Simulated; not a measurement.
# How the conductance of Os/LiF/Al changes with thickness, part 3 of 5

How fast does the current through Os/LiF/Al fall with each added layer? The lower electrode is Os hcp(0001), the upper one Al fcc(111); the barrier is LiF rock salt(111) (F and F faces). In the first transport cell, after relaxation, the nearest pair of electrode and barrier is Os–F at 2.11 Å, along the normal, at the lower face and Al–F at 1.87 Å, along the normal, at the upper one. All share a net of side 2.75 Å, which strains the lower electrode by +0.0 %, the upper one by -3.7 % and the barrier by -4.5 %, against typed lattice constants near PBE's. The first steps treat the bulk electrodes alone.

PBE DFT, plane waves, PAW files (the session's first sound run).

So far. Step 4 (Relaxing the interfaces): The largest force component on a free atom ends at 0.022 eV/Å. The work functions of the outer faces are 5.26 and 3.89 eV.

### 5. The open system: T(E)

This step: PBE DFT, plane waves, PAW files; ballistic transmission by layer matching between semi-infinite leads.

System of this step: Os/LiF/Al. The cell holds 28 atoms: 11 Os, 5 F, 4 Li and 8 Al. Its edges and angles: a = 2.750 Å, b = 2.750 Å, c = 66.068 Å, α = 90.0°, β = 90.0°, γ = 120.0°. Regions: left electrode, 11 atoms (11 Os); barrier, 9 atoms (5 F and 4 Li); right electrode, 8 atoms (8 Al). Vacuum lies along c.

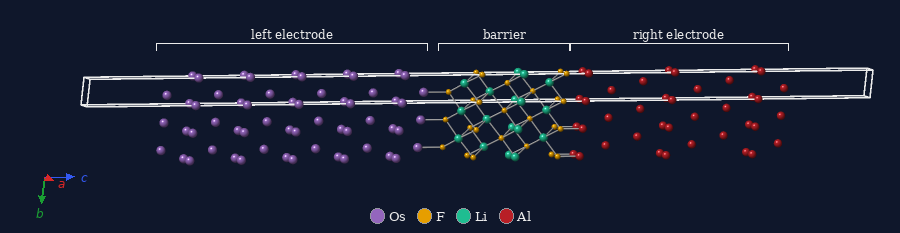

The cell of this step (osmium purple, fluorine orange, lithium teal, aluminium red). 1×3×1 cells are drawn. Some periodic images of atoms are drawn too.

The relaxed core is set between ideal electrode layers (this cell holds 9 atomic planes between the electrodes; where that differs from the relaxed slab, whole periods were copied in or cut out without a new relaxation), which the solver continues as semi-infinite leads. A wide energy window on a coarse mesh (18×18) shows where the Fermi level lies against the barrier's bands; the projected density of states shows how far the metals' states reach in.

File input.yaml:

```yaml
crystal:
  lattice:
    - [2.75, 0.0, 0.0]
    - [-1.375, 2.3815698604, 0.0]
    - [0.0, 0.0, 66.0677786967]
  atoms:
    - { symbol: Os, position: [0.33333333, 0.66666667, 0.1059517989] }
    - { symbol: Os, position: [0.0, 0.0, 0.1388905099] }
    - { symbol: Os, position: [0.33333333, 0.66666667, 0.171829221] }
    - { symbol: Os, position: [0.0, 0.0, 0.2047679321] }
    - { symbol: Os, position: [0.33333333, 0.66666667, 0.2377066432] }
    - { symbol: Os, position: [0.0, 0.0, 0.2706453542] }
    - { symbol: Os, position: [0.33333333, 0.66666667, 0.3035840653] }
    - { symbol: Os, position: [0.0, 0.0, 0.3365227764] }
    - { symbol: Os, position: [0.33333333, 0.66666667, 0.3694614874] }
    - { symbol: Os, position: [0.0, 0.0, 0.4024001985] }
    - { symbol: Os, position: [0.33333333, 0.66666667, 0.4338448214] }
    - { symbol: F, position: [0.33333333, 0.66666667, 0.4657680536] }
    - { symbol: Li, position: [0.66666667, 0.33333333, 0.482166074] }
    - { symbol: F, position: [0.0, 0.0, 0.5010092368] }
    - { symbol: Li, position: [0.33333333, 0.66666667, 0.5184258903] }
    - { symbol: F, position: [0.66666667, 0.33333333, 0.5371269149] }
    - { symbol: Li, position: [0.0, 0.0, 0.5545508016] }
    - { symbol: F, position: [0.33333333, 0.66666667, 0.573276595] }
    - { symbol: Li, position: [0.66666667, 0.33333333, 0.590784347] }
    - { symbol: F, position: [0.0, 0.0, 0.6086778951] }
    - { symbol: Al, position: [0.0, 0.0, 0.6369678892] }
    - { symbol: Al, position: [0.33333333, 0.66666667, 0.6738075779] }
    - { symbol: Al, position: [0.66666667, 0.33333333, 0.7105143484] }
    - { symbol: Al, position: [0.0, 0.0, 0.747221119] }
    - { symbol: Al, position: [0.33333333, 0.66666667, 0.7839278895] }
    - { symbol: Al, position: [0.66666667, 0.33333333, 0.8206346601] }
    - { symbol: Al, position: [0.0, 0.0, 0.8573414306] }
    - { symbol: Al, position: [0.33333333, 0.66666667, 0.8940482011] }
kpoints:
  mp_grid: { grid: [12, 12, 1] }
scf:
  occupations: { method: fermi_dirac, width: 0.1 }
  max_iter: 150
hamiltonian:
  xc: pbe
output:
  transmission:
    kmesh: [18, 18]
    e_range: [-2, 3]
    de: 0.1
    leads: [[4, 6], [24, 25]]
  dos: { projected: true, e_range: [-6, 5], de: 0.05 }
  write_potential: true
  write_density: true
  volumetric_format: npy
  elf: true
```

Started as:

```console
dft run input.yaml --threads 4 --pin off --max-ram 12288MiB --backend cpu --events-out ev --progress --plain --runs-dir out
```

Numbers of over 12 decimals in the logs are rounded to 6 here.

The log of the run:

```text
[...]
Crystal: 28 atoms, lattice volume = 432.699 Å³
Basis set: ecut = 420 eV, 8459 PW (Γ)
Bands: 152, of which v1, the nominal top of the filled ones, is band 124 counted from 1 (123 counted from 0)
Symmetry: 6 space group operations
[...]
k-points: 19 of 144 (time reversal used)
[...]
SCF iter   1: F=—  HF=-134401.433684 eV  |F-HF|=—  |Δ(HF+E_count)|=         —  Δρ=1.24e-2  dr2=8.33e1  ethr=1.77e-3  ⟨swp⟩=8.0  Hψ=12751  notcnv=0  defer=26
[...]
SCF iter   9: F=-134401.127276 eV  HF=-134401.127276 eV  |F-HF|=7.54e-9  |Δ(HF+E_count)|=   1.88e-8  Δρ=1.37e-6  dr2=1.78e-8  ethr=4.05e-11  ⟨swp⟩=11.7  Hψ=8216  notcnv=0
SCF 1 converged in 9 iterations: F = -134401.127276 eV  dr2 = 1.78e-8
[...]
transmission: 215 of 2146 steps passed
transmission: 430 of 2146 steps passed
[...]
transmission: 2146 of 2146 steps passed
WARN: The output density's exchange-correlation potential varies sharply where the density is thin. Do not read a vacuum level from v_tot or v_xc, or from such a field of the output density. On a cell that repeats whose density bears no net charge and no dipole along the vacuum's axis use v_es (v_loc + v_h of the components); under efield.dipole_correction with no amplitude use v_es + v_field, which holds any externa [...]
SCF converged after 9 iterations
Free energy (F): -134401.127276 eV
[...]
Internal energy: -134400.776832 eV  (E = F + TS)
E sigma→0 (E₀):  -134400.952054 eV
Entropy (-TS):   -0.350444 eV (-12.516 meV/atom)
Fermi energy:    11.794756 eV
[...]
--- Band table (eV; the first three rows and the last of 19) ---
  k-point 0: bands = [... 120 lower, 10.3999, 10.4609, 10.7209, 10.7209, 10.8517, 11.1673, 11.1673, 11.2614, ... 24 higher]
  k-point 1: bands = [... 120 lower, 10.1585, 10.2616, 10.6070, 10.6224, 10.6921, 11.0181, 11.0255, 11.0816, ... 24 higher]
  k-point 2: bands = [... 120 lower, 10.1909, 10.3725, 10.4445, 10.4746, 10.7078, 10.8171, 11.0659, 11.2499, ... 24 higher]
  k-point 18: bands = [... 120 lower, 10.6211, 10.8996, 11.1508, 11.4049, 11.5381, 12.2783, 12.6730, 12.6758, ... 24 higher]
--- Transmission ---
  basis      : 55 plane waves across, 58 finite elements along
  points     : 37, standing for a mesh of 18 x 18
  energies   : 51 from -2.000000 to 3.000000 eV about the Fermi level, 0.100000 eV apart; the leads are filled to 0.000000 eV, and channels, transmission and decay are at 0.000000 eV
  crystal 0  : Os2, at the sites [4, 6], period 4.3524 Å, over 21.76 Å; its Hamiltonian steps by up to 50.4 meV: too much for a lead, lay more layers or, if its atoms are ordered, name the step of that order
    offset         : up to 0.0000 Å between an atom of the period and one for which it stands
    channels       : 1.225309e0 a spin
    conductance    : none, the energies end too early or step too widely for 300 K: set another output.transmission.e_range or a lower de, or, where they end at an eighth of basis.ecutwfc, a higher one
    slowest decay  : 0.1016 /Å at (0.2222, 0.2222)
  crystal 1  : Al1, at the sites [24, 25], period 2.4251 Å, over 19.40 Å; its Hamiltonian steps by up to 26.6 meV: too much for a lead, lay more layers or, if its atoms are ordered, name the step of that order
[...]
channels       : 1.262346e0 a spin
[...]
slowest decay  : 0.0911 /Å at (0.3333, 0.2778)
  junction   : crystal 0 to crystal 1, 17.49 to 48.85 Å
    transmission   : 2.234105e-8 a spin
[...]
```

It took 1.9 min on 4 threads of Arm Neoverse V2, shared host; peak memory 2.4 GiB; 6.4 min of CPU time.

Numbers from this step:

```yaml
free_energy: -134401.1273 eV
fermi_energy: 11.79 eV
level_to_which_the_leads_are_filled: 0 eV from the Fermi level
transmission_at_the_fermi_level_a_spin_zone_mean: 2.23e-8
channels_of_the_lower_lead: 1.225
channels_of_the_upper_lead: 1.262
potential_step_in_the_lower_lead: 50.4 meV
potential_step_in_the_upper_lead: 26.6 meV
```

One spin. Table of transmission, zone mean by energy, zero at the Fermi level:

```
energy (eV)  transmission, zone mean
     -2.000                   4.4e-7
     -1.900                   4.8e-7
     -1.500                   1.3e-7
     -1.000                   6.9e-8
     -0.500                   2.8e-8
      0.000                   2.2e-8
      0.500                   3.9e-8
      1.000                   1.0e-7
      1.500                   2.9e-7
      2.000                   3.9e-7
      2.300                   5.0e-7
      2.500                   4.3e-7
      3.000                   5.7e-7
```

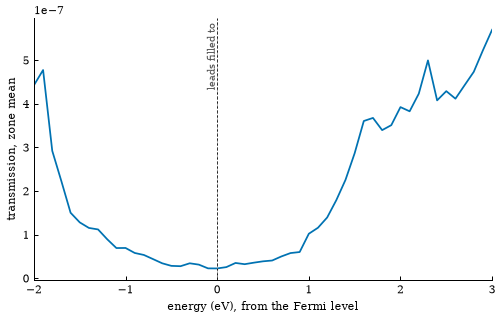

Transmission, zone mean against energy.

One spin. Open channels, zone mean against energy, zero at the Fermi level:

```
energy (eV)  lower lead  upper lead
    -2.0000        1.67        1.07
    -1.8000        1.48        1.05
    -1.5000        1.42        1.00
    -1.3000        1.43        1.13
    -1.0000        1.30        1.19
    -0.8000        1.34        1.24
    -0.5000        1.32        1.24
    -0.3000        1.23        1.30
     0.0000        1.23        1.26
     0.2000        1.21        1.34
     0.5000        1.11        1.43
     0.7000        1.34        1.43
     1.0000        1.47        1.50
     1.2000        1.74        1.48
     1.5000        1.77        1.56
     1.7000        2.02        1.50
     2.0000        1.91        1.65
     2.2000        1.83        1.60
     2.5000        1.13        1.71
     2.7000       0.630        1.76
     3.0000       0.833        1.84
```

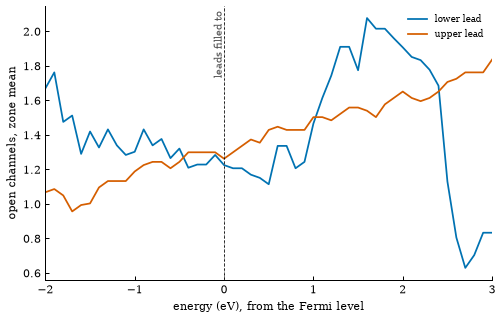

Open channels, zone mean, plotted against energy.

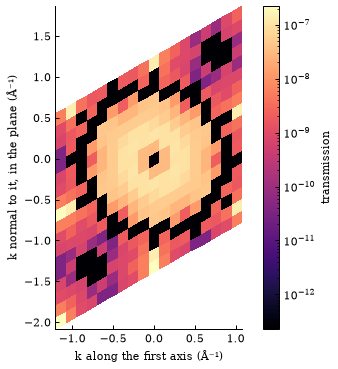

Transmission over k1 and k2. At 0.0000 eV from the Fermi level; zeros and values more than six decades under the largest are shown at that floor.

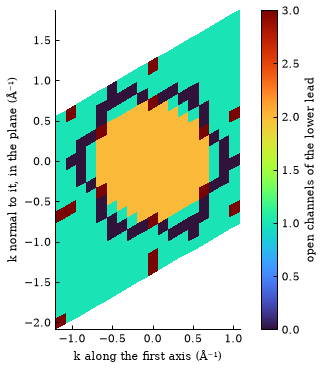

Open channels of the lower lead over k1 and k2. At 0.0000 eV from the Fermi level.

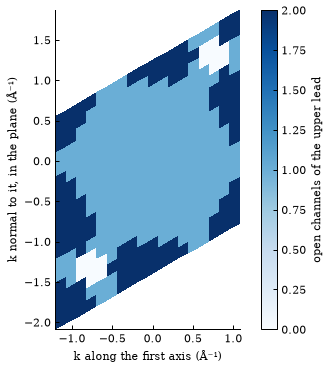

Open channels of the upper lead over k1 and k2. At 0.0000 eV from the Fermi level.

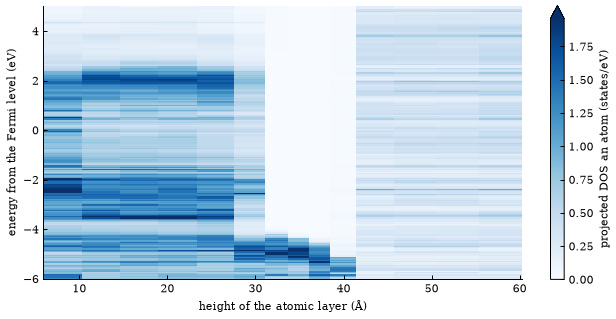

Projected DOS an atom over height of the atomic layer and energy from the Fermi level. Layers: Os Os Os Os Os Os Os Os Os Os Os F Li F Li F Li F Li F Al Al Al Al Al Al Al Al; projections on atoms miss part of the total, and the computed bands can run out at the top of the range; a column is the mean of 2 neighbouring layers, the last of those left over.

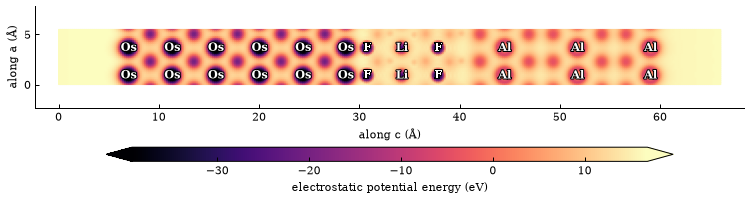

Electrostatic potential energy in the ca plane at fractional y = 0.667, with atoms of Os and F and Li and Al within 0.2 Å of it. With pseudopotentials it is smooth inside the atoms' cores, unlike the true potential.

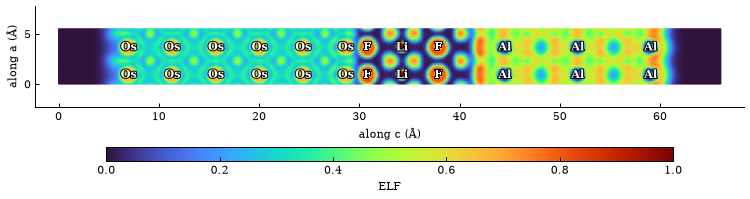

ELF in the ca plane at fractional y = 0.667, with atoms of Os and F and Li and Al within 0.2 Å of it. It is the smooth field of the valence electrons, not physical close to the nuclei.

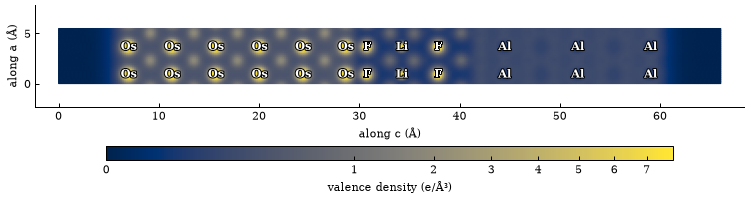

Valence density in the ca plane at fractional y = 0.667, with atoms of Os and F and Li and Al within 0.2 Å of it. It is the smooth field of the valence electrons, not physical close to the nuclei. The colour scale is stretched toward low values.

At the Fermi level the transmission is 2.2e-8, as a zone mean for one spin on this coarse mesh. At the Fermi level the layers of this cell's barrier hold from 2.1e-5 to 0.046 states an eV and atom. In the worse lead the potential repeats within 50 meV, which the program flags as too much for a lead, so G carries that doubt.

### 6. Conductance on a fine mesh, atomic planes in the barrier 5, gap between the electrodes 8.65 Å

System of this step: Os/LiF/Al. The cell holds 24 atoms: 11 Os, 3 F, 2 Li and 8 Al. Cell: a = 2.750 Å, b = 2.750 Å, c = 61.294 Å, α = 90.0°, β = 90.0°, γ = 120.0°. Regions: left electrode, 11 atoms (11 Os); barrier, 5 atoms (3 F and 2 Li); right electrode, 8 atoms (8 Al). Vacuum lies along c.

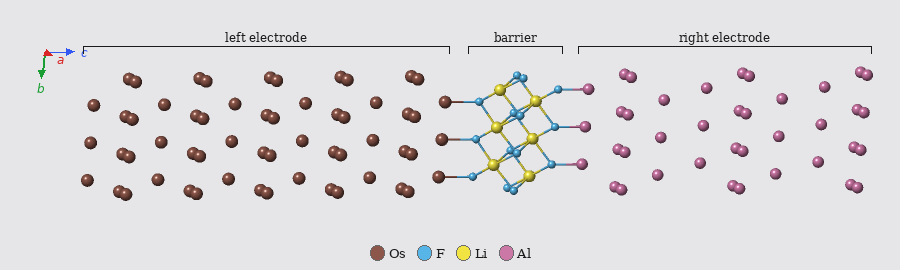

The cell of this step (osmium brown, fluorine blue, lithium yellow, aluminium pink). 1×3×1 cells are drawn. Some periodic images of atoms are drawn too.

The conductance needs T(E) within ten thermal energies of the Fermi level, on steps under 1.5 kT, and a finer mesh (30×30), since the current can rest on few wavevectors.

File input.yaml:

```yaml
crystal:
  lattice:
    - [2.75, 0.0, 0.0]
    - [-1.375, 2.3815698604, 0.0]
    - [0.0, 0.0, 61.2943934024]
  atoms:
    - { symbol: Os, position: [0.33333333, 0.66666667, 0.1142029411] }
    - { symbol: Os, position: [0.0, 0.0, 0.1497067997] }
    - { symbol: Os, position: [0.33333333, 0.66666667, 0.1852106582] }
    - { symbol: Os, position: [0.0, 0.0, 0.2207145168] }
    - { symbol: Os, position: [0.33333333, 0.66666667, 0.2562183753] }
    - { symbol: Os, position: [0.0, 0.0, 0.2917222339] }
    - { symbol: Os, position: [0.33333333, 0.66666667, 0.3272260924] }
    - { symbol: Os, position: [0.0, 0.0, 0.362729951] }
    - { symbol: Os, position: [0.33333333, 0.66666667, 0.3982338096] }
    - { symbol: Os, position: [0.0, 0.0, 0.4337376681] }
    - { symbol: Os, position: [0.33333333, 0.66666667, 0.4676310843] }
    - { symbol: F, position: [0.33333333, 0.66666667, 0.5020403822] }
    - { symbol: Li, position: [0.66666667, 0.33333333, 0.519715421] }
    - { symbol: F, position: [0.0, 0.0, 0.540026021] }
    - { symbol: Li, position: [0.33333333, 0.66666667, 0.5589161145] }
    - { symbol: F, position: [0.66666667, 0.33333333, 0.5782031473] }
    - { symbol: Al, position: [0.66666667, 0.33333333, 0.6086962637] }
    - { symbol: Al, position: [0.0, 0.0, 0.6484048938] }
    - { symbol: Al, position: [0.33333333, 0.66666667, 0.6879702547] }
    - { symbol: Al, position: [0.66666667, 0.33333333, 0.7275356155] }
    - { symbol: Al, position: [0.0, 0.0, 0.7671009764] }
    - { symbol: Al, position: [0.33333333, 0.66666667, 0.8066663372] }
    - { symbol: Al, position: [0.66666667, 0.33333333, 0.8462316981] }
    - { symbol: Al, position: [0.0, 0.0, 0.8857970589] }
kpoints:
  mp_grid: { grid: [12, 12, 1] }
scf:
  occupations: { method: fermi_dirac, width: 0.1 }
  max_iter: 150
hamiltonian:
  xc: pbe
output:
  transmission:
    kmesh: [30, 30]
    e_range: [-0.26, 0.27]
    de: 0.0375
    leads: [[4, 6], [20, 21]]
```

The log of the run:

```text
[...]
Crystal: 24 atoms, lattice volume = 401.436 Å³
Basis set: ecut = 420 eV, 7867 PW (Γ)
Bands: 138, of which v1, the nominal top of the filled ones, is band 114 counted from 1 (113 counted from 0)
Symmetry: 6 space group operations
[...]
k-points: 19 of 144 (time reversal used)
[...]
SCF iter   1: F=—  HF=-132369.216171 eV  |F-HF|=—  |Δ(HF+E_count)|=         —  Δρ=1.38e-2  dr2=7.16e1  ethr=1.77e-3  ⟨swp⟩=8.5  Hψ=11916  notcnv=0  defer=5
[...]
SCF iter   9: F=-132368.866230 eV  HF=-132368.866230 eV  |F-HF|=1.74e-8  |Δ(HF+E_count)|=   6.78e-9  Δρ=1.43e-6  dr2=2.67e-8  ethr=4.41e-11  ⟨swp⟩=8.6  Hψ=7062  notcnv=0
SCF 1 converged in 9 iterations: F = -132368.866230 eV  dr2 = 2.67e-8
[...]
transmission: 441 of 4368 steps passed
transmission: 877 of 4368 steps passed
[...]
transmission: 4368 of 4368 steps passed
SCF converged after 9 iterations
Free energy (F): -132368.866230 eV
[...]
Internal energy: -132368.515738 eV  (E = F + TS)
E sigma→0 (E₀):  -132368.690984 eV
Entropy (-TS):   -0.350492 eV (-14.604 meV/atom)
Fermi energy:    12.262623 eV
[...]
--- Band table (eV; the first three rows and the last of 19) ---
  k-point 0: bands = [... 110 lower, 10.8677, 10.9271, 11.1884, 11.1884, 11.3230, 11.6349, 11.6349, 11.7286, ... 20 higher]
  k-point 1: bands = [... 110 lower, 10.6255, 10.7293, 11.0747, 11.0900, 11.1592, 11.4893, 11.4931, 11.5492, ... 20 higher]
  k-point 2: bands = [... 110 lower, 10.6583, 10.8402, 10.9116, 10.9425, 11.1756, 11.2844, 11.5335, 11.7171, ... 20 higher]
  k-point 18: bands = [... 110 lower, 11.0901, 11.3672, 11.6199, 11.8760, 12.0055, 12.7456, 13.1414, 13.1436, ... 20 higher]
--- Transmission ---
  basis      : 55 plane waves across, 48 finite elements along
  points     : 91, standing for a mesh of 30 x 30
  filling    : by the input's occupations and mesh, since the crystals that have channels conduct as metals do. If one of these is a semiconductor, that mesh has misplaced its level
[...]
filled         : 15.2 meV under the level at which it is neutral
    channels       : 1.221111e0 a spin
    conductance    : 1.4200e15 S/m² at 300 K; may be off by some 0.0 % by where its bands' edges are placed, 3.1 % from the k-mesh, 0.1 % from the distance to neutral
    slowest decay  : 0.0741 /Å at (0.2667, 0.0667)
[...]
filled         : 61.7 meV under the level at which it is neutral
    channels       : 1.314444e0 a spin
[...]
slowest decay  : 0.0618 /Å at (0.3667, 0.2667)
  junction   : crystal 0 to crystal 1, 17.49 to 44.08 Å
    transmission   : 3.405590e-5 a spin
    conductance    : 4.2512e10 S/m² at 300 K (3.5670e10 on every other point, 4.2308e10 on every other energy)
    error estimate : 0.5 % from the energy spacing and 8.2 % from band edges of the leads and from resonances (wavevectors taken as independent; lower de), 16.9 % from the k-mesh, 48.7 % from the steps of its leads' Hamiltonians or their offsets (lay more layers), 2.4 % from the distance to neutral
    resistance     : 2.3522e1 Ω µm² beyond half of each lead's own
```

Run time: 80 s. Hardware: 4 threads; peak memory 1.7 GiB; 4.9 min of CPU time.

Numbers from this step:

| Quantity | Value |
| --- | --- |
| free energy | -132368.8662 eV |
| Fermi energy | 12.26 eV |
| transmission at the Fermi level (a spin, zone mean) | 3.41e-5 |
| channels of the lower lead | 1.221 |
| channels of the upper lead | 1.314 |
| ballistic conductance of the lower lead | 1.42e15 S/m² |
| potential step in the upper lead | 26.8 meV |
| ballistic conductance of the upper lead | 1.54e15 S/m² |
| junction conductance | 4.25e10 S/m² |
| error estimates by source, in the log's order | 0.5, 8.2, 16.9, 48.7, 2.4 % |
| resistance-area product beyond the leads | 23.52 Ω um² |

One spin. Table of transmission, zone mean by energy, zero at the Fermi level:

```
energy (eV)  transmission, zone mean
     -0.260                   5.4e-5
     -0.223                   3.0e-5
     -0.185                   3.1e-5
     -0.147                   3.1e-5
     -0.110                   2.9e-5
     -0.072                   3.1e-5
     -0.035                   4.2e-5
      0.003                   3.4e-5
      0.040                   3.5e-5
      0.077                   3.9e-5
      0.115                   3.8e-5
      0.152                   3.5e-5
      0.190                   3.9e-5
      0.228                   3.7e-5
      0.265                   3.8e-5
```

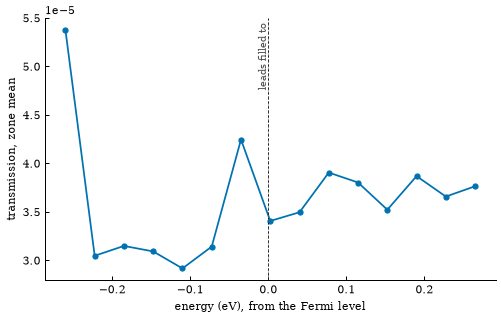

Transmission, zone mean against energy.

One spin. Table of open channels, zone mean by energy, zero at the Fermi level:

```
energy (eV)  lower lead  upper lead
     -0.260        1.28        1.27
     -0.223        1.26        1.30
     -0.185        1.20        1.29
     -0.147        1.21        1.29
     -0.110        1.21        1.29
     -0.072        1.19        1.29
     -0.035        1.20        1.30
      0.003        1.22        1.31
      0.040        1.19        1.30
      0.077        1.19        1.29
      0.115        1.15        1.29
      0.152        1.18        1.29
      0.190        1.27        1.33
      0.228        1.23        1.35
      0.265        1.19        1.37
```

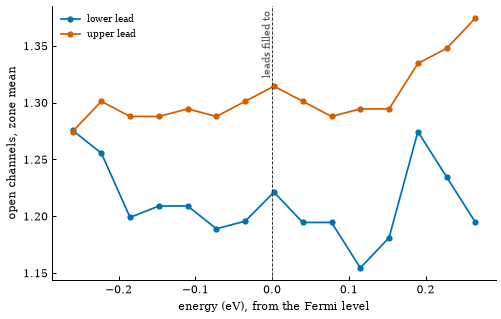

Open channels, zone mean, plotted against energy.

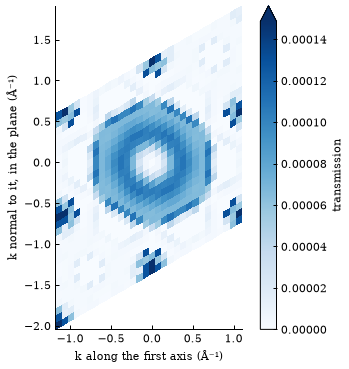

Transmission over k1 and k2. At 0.0025 eV from the Fermi level.

G = 4.3e10 S/m² (1/G = 23.5 Ω µm²). The largest error estimate is 49 %, from the leads' potential steps. In the worse lead the potential repeats within 50 meV, which the program flags as too much for a lead, so G carries that doubt. By hand, Landauer's formula with T at one energy: G = (e²/h) ΣT / A = 3.874e-5 S × 6.8e-5 / 6.549 Å² = 4.0e10 S/m², with T summed over both spins. The printed value averages T over the Fermi window and is 1.1 times this.

[end of part 3 of 5]

[Logs are printed without paths, hosts, clocks, repeated set-up lines and the standing remarks that a program may print on its own settings, such as how far it seeks lower states.]

[Hosts, paths, dates, database ids (printed as entryN), source tags and the programs' standing remarks are cut or masked in the printed files.]
